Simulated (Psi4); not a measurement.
**Single-point calculation, with input and output: SiNH$_{3}$ClO (part 1 of 2)**

System: SiNH$_{3}$ClO, multiplicity 2, SMILES [NH][SiH](O)Cl.
Method: r2SCAN/cc-pVQZ, UKS (Psi4 1.11).

The geometry comes from this level: PBE0-D4/def2-TZVP.

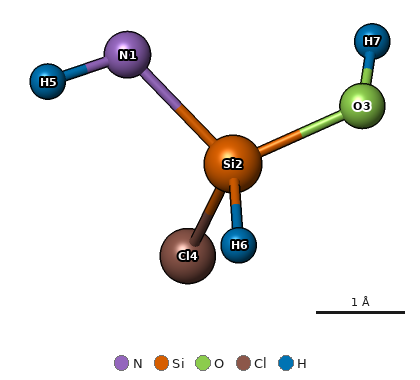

The input geometry (ball-and-stick view, seen at a tilt; atoms are numbered from 1 in the order of the input).

## Input file (run.py)
```python
import psi4

psi4.set_memory('1600 MB')
psi4.set_num_threads(1)
psi4.core.set_output_file('clh3nosi.out', False)

geom = psi4.geometry("""
0 2
N     -0.309900     1.111500    -0.879100
Si    -0.073900    -0.114300     0.330400
O      1.465600    -0.630300     0.304800
Cl    -1.390000    -1.593900    -0.221000
H     -1.151500     1.677300    -0.756300
H     -0.348600     0.280200     1.724700
H      1.869600    -0.798400    -0.549200
symmetry c1
""")

options = {'reference': 'uks', 'puream': True, 'scf_type': 'df', 'dft_radial_points': 99, 'dft_spherical_points': 590, 'maxiter': 100}
psi4.set_options(options)

E, wfn = psi4.energy("r2scan/cc-pVQZ", molecule=geom, return_wfn=True)
print('E =', round(E, 9))
```

Command:
```bash
python run.py
```

## What the program printed
```
=> Loading Basis Set <=

    Name: CC-PVQZ
    Role: ORBITAL
    Keyword: BASIS

         ---------------------------------------------------------
                                   SCF
                              UKS Reference
                        1 Threads,   1525 MiB Core
         ---------------------------------------------------------

  ==> Geometry <==

    Molecular point group: c1
    Full point group: C1

    Geometry (in Angstrom), charge = 0, multiplicity = 2:

       Center              X                  Y                   Z               Mass
    ------------   -----------------  -----------------  -----------------  -----------------
         N            0.015202749251     1.656306991703    -0.821820954826    14.003074004430
         SI           0.251202749251     0.430506991703     0.387679045174    27.976926534650
         O            1.790702749251    -0.085493008297     0.362079045174    15.994914619570
         CL          -1.064897250749    -1.049093008297    -0.163720954826    34.968852682000
         H           -0.826397250749     2.222106991703    -0.699020954826     1.007825032230
         H           -0.023497250749     0.825006991703     1.781979045174     1.007825032230
         H            2.194702749251    -0.253593008297    -0.491920954826     1.007825032230

  Running in c1 symmetry.

  Rotational constants: A =      0.22420  B =      0.11744  C =      0.08649 [cm^-1]
  Rotational constants: A =   6721.29509  B =   3520.77839  C =   2592.89769 [MHz]
  Nuclear repulsion =  216.933065285409384

  Charge       = 0
  Multiplicity = 2
  Electrons    = 49
  Nalpha       = 25
  Nbeta        = 24

  ==> Algorithm <==

  SCF Algorithm Type is DF.
  DIIS enabled.
  MOM disabled.
  Fractional occupation disabled.
  Guess Type is SAD.
  Energy threshold   = 1.00e-06
  Density threshold  = 1.00e-06
  Integral threshold = 1.00e-12

  ==> Primary Basis <==

  Basis Set: CC-PVQZ
    Blend: CC-PVQZ
    Number of shells: 94
    Number of basis functions: 318
    Number of Cartesian functions: 393
    Spherical Harmonics?: true
    Max angular momentum: 4

  ==> DFT Potential <==

   => LibXC <=

    Version 7.1.2

   => Composite Functional: R2SCAN <=

    r2SCAN Meta-GGA XC Functional  (0.1021/acs.jpclett.0c02405)

    Deriv               =              1
    GGA                 =           TRUE
    Meta                =           TRUE

    Exchange Hybrid     =          FALSE
    MP2 Hybrid          =          FALSE

   => Exchange Functionals <=

    1.0000   XC_MGGA_X_R2SCAN

   => Correlation Functionals <=

    1.0000   XC_MGGA_C_R2SCAN

   => LibXC Density Thresholds  <==

    XC_MGGA_C_R2SCAN:  1.00E-15
    XC_MGGA_X_R2SCAN:  1.00E-11

   => Molecular Quadrature <=

    Radial Scheme          =       TREUTLER
    Pruning Scheme         =           NONE
    Nuclear Scheme         =       TREUTLER

    Blocking Scheme        =         OCTREE
    BS radius alpha        =              1
    Pruning alpha          =              1
    Radial Points          =             99
    Spherical Points       =            590
    Total Points           =         390344
    Total Blocks           =           2874
    Max Points             =            256
    Max Functions          =            310
    Weights Tolerance      =       1.00E-15

   => Loading Basis Set <=

    Name: (CC-PVQZ AUX)
    Role: JKFIT
    Keyword: DF_BASIS_SCF

  ==> Integral Setup <==

  DFHelper Memory: AOs need 0.505 GiB; user supplied 0.505 GiB.
  SCF_SUBTYPE=INCORE selected. In-core MEM_DF algorithm will be used.
  Using in-core AOs.

  ==> MemDFJK: Density-Fitted J/K Matrices <==

    J tasked:                   Yes
    K tasked:                    No
    wK tasked:                   No
    Memory [MiB]:               516
    Algorithm:                 Core
    Schwarz Cutoff:           1E-12
    Mask sparsity (%):       4.4599
    Fitting Condition:        1E-10

   => Auxiliary Basis Set <=

  Basis Set: (CC-PVQZ AUX)
    Blend: CC-PVQZ-JKFIT
    Number of shells: 175
    Number of basis functions: 661
    Number of Cartesian functions: 864
    Spherical Harmonics?: true
    Max angular momentum: 5

  Cached 10.0% of DFT collocation blocks in 0.623 [GiB].

  Minimum eigenvalue in the overlap matrix is 1.4736071709E-04.
  Reciprocal condition number of the overlap matrix is 2.1432435678E-05.
    Using symmetric orthogonalization.

  ==> Pre-Iterations <==

  SCF Guess: Superposition of Atomic Densities via on-the-fly atomic UHF (no occupation information).

   -------------------------
    Irrep   Nso     Nmo
   -------------------------
     A        318     318
   -------------------------
    Total     318     318
   -------------------------

  ==> Iterations <==

                           Total Energy        Delta E     RMS |[F,P]|

   @DF-UKS iter SAD:  -881.00094329265653   -8.81001e+02   0.00000e+00
   @DF-UKS iter   1:  -880.68099444937377    3.19949e-01   4.00665e-03 DIIS/ADIIS
   @DF-UKS iter   2:  -874.07488387994499    6.60611e+00   9.35672e-03 DIIS/ADIIS
   @DF-UKS iter   3:  -881.43936286176233   -7.36448e+00   1.28441e-03 DIIS/ADIIS
   @DF-UKS iter   4:  -881.45380748815444   -1.44446e-02   1.07718e-03 DIIS/ADIIS
   @DF-UKS iter   5:  -881.51255249476947   -5.87450e-02   3.23050e-04 DIIS/ADIIS
   @DF-UKS iter   6:  -881.51639341634939   -3.84092e-03   2.34215e-04 DIIS/ADIIS
   @DF-UKS iter   7:  -881.51921218727080   -2.81877e-03   4.33355e-05 DIIS
   @DF-UKS iter   8:  -881.51929325057290   -8.10633e-05   1.88008e-05 DIIS
   @DF-UKS iter   9:  -881.51931238323482   -1.91327e-05   8.83793e-06 DIIS
   @DF-UKS iter  10:  -881.51931679255256   -4.40932e-06   2.40668e-06 DIIS
   @DF-UKS iter  11:  -881.51931737144946   -5.78897e-07   1.19617e-06 DIIS
   @DF-UKS iter  12:  -881.51931763699895   -2.65549e-07   7.33348e-07 DIIS
  Energy and wave function converged.

  ==> Post-Iterations <==

   Electrons on quadrature grid:
      Nalpha   =   24.9999998058 ; deviation = -1.942e-07
      Nbeta    =   23.9999997973 ; deviation = -2.027e-07
      Ntotal   =   48.9999996031 ; deviation = -3.969e-07

   @Spin Contamination Metric:   5.386762067E-03
   @S^2 Expected:                7.500000000E-01
   @S^2 Observed:                7.553867621E-01
   @S   Expected:                5.000000000E-01
   @S   Observed:                5.000000000E-01

    Orbital Energies [Eh]
    ---------------------

    Alpha Occupied:

       1A   -101.217494     2A    -65.905256     3A    -18.972093
       4A    -14.196433     5A     -9.374390     6A     -7.116968
       7A     -7.112280     8A     -7.111894     9A     -5.261034
      10A     -3.605542    11A     -3.602707    12A     -3.602095
      13A     -0.992739    14A     -0.829483    15A     -0.790834
      16A     -0.545371    17A     -0.466676    18A     -0.419001
      19A     -0.387736    20A     -0.355182    21A     -0.333819
      22A     -0.317713    23A     -0.307872    24A     -0.296114
      25A     -0.281419

    Alpha Virtual:

      26A      0.010289    27A      0.019946    28A      0.025681
      29A      0.062446    30A      0.077072    31A      0.098601
      32A      0.118199    33A      0.130850    34A      0.155773
      35A      0.168315    36A      0.194450    37A      0.217993
      38A      0.221049    39A      0.253475    40A      0.261775
      41A      0.277068    42A      0.287616    43A      0.300424
      44A      0.311969    45A      0.355328    46A      0.363678
      47A      0.383572    48A      0.392803    49A      0.423088
      50A      0.432439    51A      0.438825    52A      0.460445
      53A      0.497051    54A      0.518519    55A      0.524948
      56A      0.548892    57A      0.576064    58A      0.589594
      59A      0.604472    60A      0.618809    61A      0.651104
      62A      0.662091    63A      0.672666    64A      0.690847
      65A      0.699411    66A      0.724330    67A      0.749536
      68A      0.779638    69A      0.786045    70A      0.798944
      71A      0.882644    72A      0.887947    73A      0.895918
      74A      0.927559    75A      0.949142    76A      0.980367
      77A      0.988440    78A      1.014973    79A      1.049251
      80A      1.054528    81A      1.104083    82A      1.112205
      83A      1.142673    84A      1.172860    85A      1.186148
      86A      1.188426    87A      1.238661    88A      1.253913
      89A      1.275303    90A      1.313146    91A      1.324543
      92A      1.339863    93A      1.354126    94A      1.369697
      95A      1.381933    96A      1.395288    97A      1.411556
      98A      1.437665    99A      1.479718   100A      1.488149
     101A      1.512876   102A      1.529096   103A      1.571757
     104A      1.590162   105A      1.619244   106A      1.648111
     107A      1.693271   108A      1.720825   109A      1.760177
     110A      1.800093   111A      1.824946   112A      1.875072
     113A      1.903099   114A      1.933093   115A      1.970395
     116A      2.020436   117A      2.025055   118A      2.076108
     119A      2.085752   120A      2.111424   121A      2.147878
     122A      2.169576   123A      2.175798   124A      2.200763
     125A      2.231292   126A      2.241714   127A      2.260375
     128A      2.287903   129A      2.308024   130A      2.317822
     131A      2.332300   132A      2.359888   133A      2.401297
     134A      2.403455   135A      2.443114   136A      2.462148
     137A      2.477844   138A      2.520958   139A      2.535531
     140A      2.554935   141A      2.576091   142A      2.615122
     143A      2.649687   144A      2.661740   145A      2.691601
     146A      2.703567   147A      2.737924   148A      2.748664
     149A      2.779104   150A      2.826683   151A      2.852606
     152A      2.871892   153A      2.882753   154A      2.926798
     155A      2.958768   156A      2.963667   157A      2.997166
     158A      3.026931   159A      3.056155   160A      3.082377
     161A      3.124579   162A      3.141130   163A      3.207705
     164A      3.260137   165A      3.339978   166A      3.363723
     167A      3.378793   168A      3.432213   169A      3.501471
     170A      3.562793   171A      3.574359   172A      3.602722
     173A      3.624542   174A      3.665445   175A      3.672056
     176A      3.692765   177A      3.722829   178A      3.755465
     179A      3.788718   180A      3.818723   181A      3.840047
     182A      3.851841   183A      3.873029   184A      3.881153
     185A      3.893455   186A      3.901529   187A      3.921097
     188A      3.969022   189A      3.983137   190A      4.003711
     191A      4.036846   192A      4.075810   193A      4.118881
     194A      4.147217   195A      4.167067   196A      4.170397
     197A      4.234723   198A      4.260603   199A      4.305184
     200A      4.369209   201A      4.385943   202A      4.456271
     203A      4.466697   204A      4.574600   205A      4.577986
     206A      4.627228   207A      4.655221   208A      4.670273
     209A      4.722226   210A      4.882433   211A      5.027042
     212A      5.291604   213A      5.867556   214A      5.892339
     215A      5.977035   216A      5.985643   217A      6.061346
     218A      6.072522   219A      6.116006   220A      6.133070
     221A      6.319314   222A      6.346971   223A      6.364074
     224A      6.456585   225A      6.483327   226A      6.543164
     227A      6.615223   228A      6.681612   229A      6.847656
```

The Psi4 run behind this (7 atoms in its input) took 5.3 min of wall time on one thread of AMD EPYC 7B13 (Zen 3). The host was shared with other jobs, which can slow a run.
